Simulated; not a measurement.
A free Ti atom; electrons: [Ar] 3d2 4s2 (high spin). Level of theory: non-relativistic Kohn-Sham, PBEsol, spin-polarised, spherical densities, point nucleus. Computed with the in-house radial solver.

Wanted: the radial spin density.

The curve integrates to 2 unpaired electrons, held by 3d (+2). Its largest value, 1.22 electrons/bohr, lies near r = 0.97 bohr. Regions of the opposite sign hold 0.016 electrons in all, from the polarisation of filled shells. At the nucleus the spin density is 0.0582 bohr⁻³.

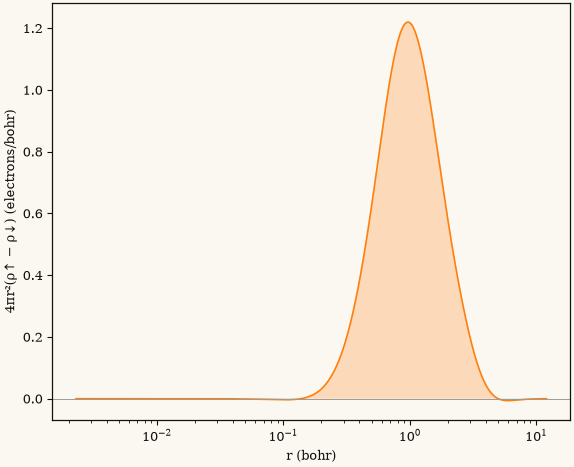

Time and hardware: the run behind this took 0.14 s of wall time on one thread (processor not recorded).
